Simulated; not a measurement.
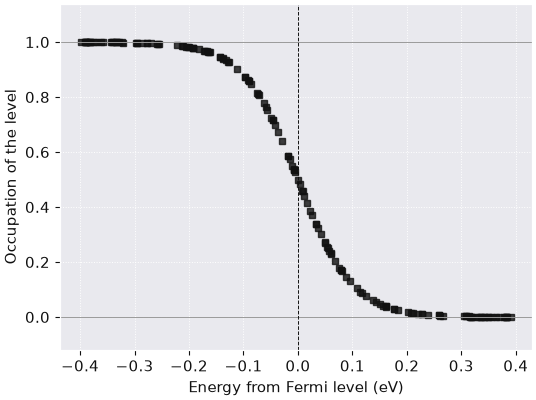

Occupations of the one-electron levels of the k mesh against their energy, from a run on ZrPdSe₃, space group P1 (No. 1), 10 atoms in the cell, BiSbTe3-160 type type, with the program.

**Which smearing scheme was used (Fermi-Dirac, Gaussian, Methfessel-Paxton or cold), and about what width?**

Fermi-Dirac smearing with a width of 0.05 eV. The occupations stay between 0 and 1 and have long exponential tails; the slope at the Fermi level is 1/(4 × width).

Run time: the PBEsol relaxation behind this (10 atoms in its input) took 9.1 min on one NVIDIA H100 GPU, with 2 threads of AMD EPYC 7R13 (Zen 3). The host was shared, and the program was a development build.
